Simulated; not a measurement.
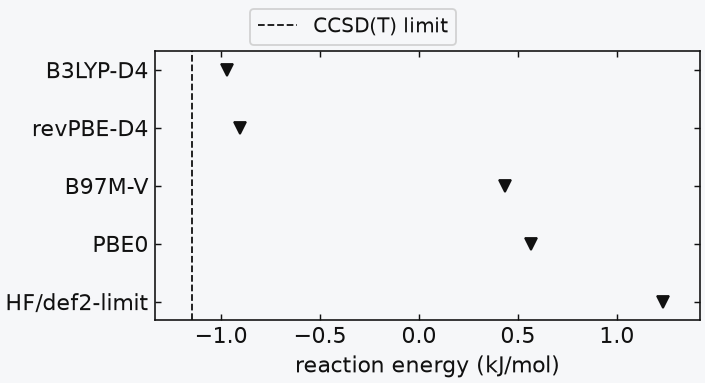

Electronic reaction energy of C₂H₉NSi (CC[SiH2]N) + CH₇PSi (C[SiH2]P) → C₂H₉PSi (CC[SiH2]P) + CH₇NSi (C[SiH2]N) (SMILES in brackets) at several levels (functionals in def2-TZVPP unless a basis is named), isolated molecules at PBE0-D4 triple-zeta geometries, minima by their frequencies, no zero-point or thermal terms. The line is frozen-core CCSD(T) at the basis limit (MP2 extrapolated from triple and quadruple zeta, plus CCSD(T) less MP2 in a smaller set). No dispersion term is added to PBE0.

What do zero-point energy and temperature add?

Zero-point change −0.4 kJ/mol; at 298.15 K and 1 bar the CCSD(T) limit plus thermal terms gives an enthalpy of reaction of −1.4 and a free energy of −1.5 kJ/mol (harmonic PBE0-D4 modes, ideal gas).

Give the values.

| level | kJ/mol | less CCSD(T) limit |
| --- | --- | --- |
| B3LYP-D4 | −1.0 | 0.2 |
| revPBE-D4 | −0.9 | 0.2 |
| B97M-V | 0.4 | 1.6 |
| PBE0 | 0.6 | 1.7 |
| HF/def2-limit | 1.2 | 2.4 |
| CCSD(T) limit | −1.1 | 0.0 |

Caveats: one conformer of each flexible molecule.
